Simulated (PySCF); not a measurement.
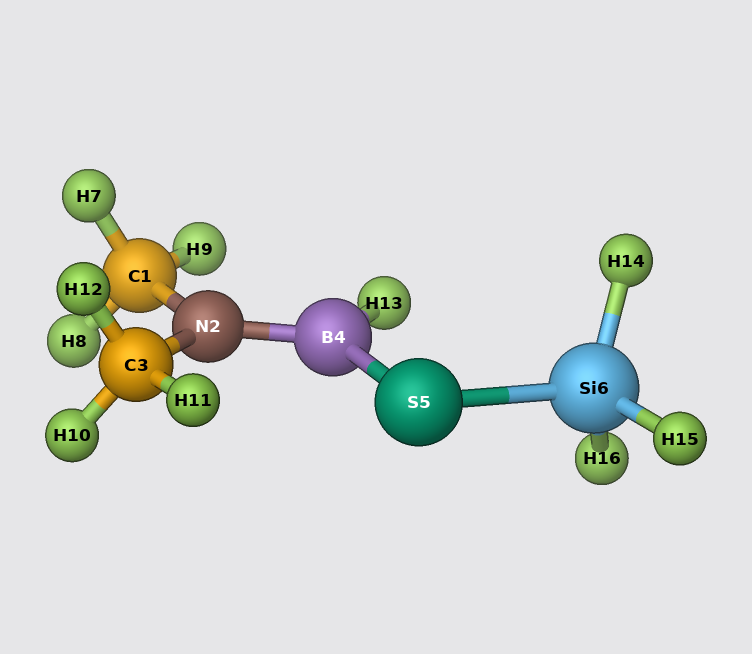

The geometry was computed by an optimisation with PBE0-D3(BJ)/def2-SVP. No frequency run is at hand to confirm it as a minimum. Method: B3LYP/pcJ-1 indirect spin-spin coupling, non-relativistic, gas phase (PySCF 2.14.0). Isotopes: 11B, 13C, 1H, 15N, 33S, 29Si.

Give the spin–spin coupling constants of these pairs, with the number of bonds between them: N2/C3, N2/B4, S5/Si6, Si6/H15, Si6/H14, N2/H9, N2/H11, N2/H7, N2/H8, N2/S5, B4/H11, B4/H7.

| pair | bonds apart | J (Hz) |
| --- | --- | --- |
| N2, C3 | 1 | −11.0 |
| N2, B4 | 1 | −35.5 |
| S5, Si6 | 1 | 25.2 |
| Si6, H15 | 1 | −224.8 |
| Si6, H14 | 1 | −237.4 |
| N2, H9 | 2 | −0.6 |
| N2, H11 | 2 | −0.7 |
| N2, H7 | 2 | 0.7 |
| N2, H8 | 2 | 0.7 |
| N2, S5 | 2 | −1.8 |
| B4, H11 | 3 | 3.9 |
| B4, H7 | 3 | 3.4 |

Timing: the B3LYP/pcJ-1 indirect spin-spin coupling run behind this (16 atoms in its input) took 87 s of wall time on one thread of Arm Neoverse V2, with a peak memory of 1.1 GiB. The host was shared with other jobs, which can slow a run.
